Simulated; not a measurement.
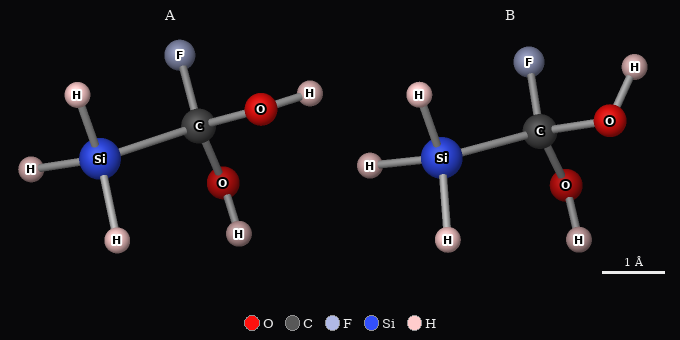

Two geometries of CH₅FO₂Si (coarse preliminary run), drawn at one scale. One is the start of a relaxation, the other its converged end. Style: ball-and-stick. Shown at a tilt.

Theory: RKS PBE-D4/def2-SVP. Settings: force threshold 0.03 eV/Å; at most 200 steps.

Question: Which of the two is the end point?

Answer: Structure A is the relaxed one. The start comes from a force field. The energy falls by 0.789 eV in 9 geometry steps. The largest force component goes from 5.1 to 0.023 eV/Å. An H atom moves most after the best rigid fit: 0.49 Å. Largest moves by element: H 0.49 Å, O 0.26 Å, F 0.23 Å, C 0.09 Å, Si 0.06 Å. Among the contacts that change: C–F 1.284 → 1.390 Å, C–Si 1.881 → 1.940 Å, H–O 1.032 → 0.976 Å, H–Si 1.544 → 1.500 Å. Among the angles between lasting bonds that change: O–C–O 104.2° → 112.4°, O–C–Si 116.2° → 108.7°, C–Si–H 113.2° → 107.8°. Among other motions, groups turn about C–O by about 45°.

Cost: the run behind this (10 atoms in its input) took 11 s on 4 threads of Arm Neoverse V2. Launch command: `dft run in.yaml --threads 4 --pin off --events-out ev --progress --plain --max-ram 10444MiB`. The host was shared, and the program was a development build.
